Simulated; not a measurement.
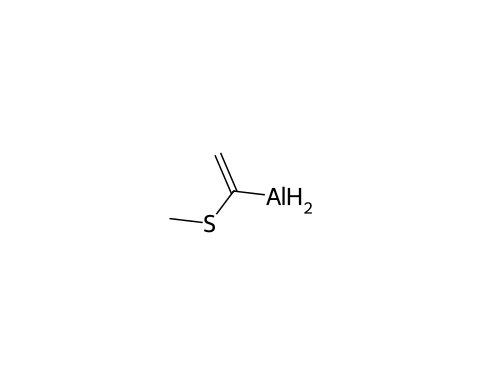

Simulated data, not a measurement (program: the program).

Skeletal drawing of a molecule.

> Transcribe the drawing into SMILES.

C=[C]([AlH2])SC

> What is the molecular formula?

C3H7AlS.

Run time: a run of the calculation behind this (12 atoms in its input) took 39 s (wall time) on 4 threads of Arm Neoverse V1. The host was shared, and the program was a development build.
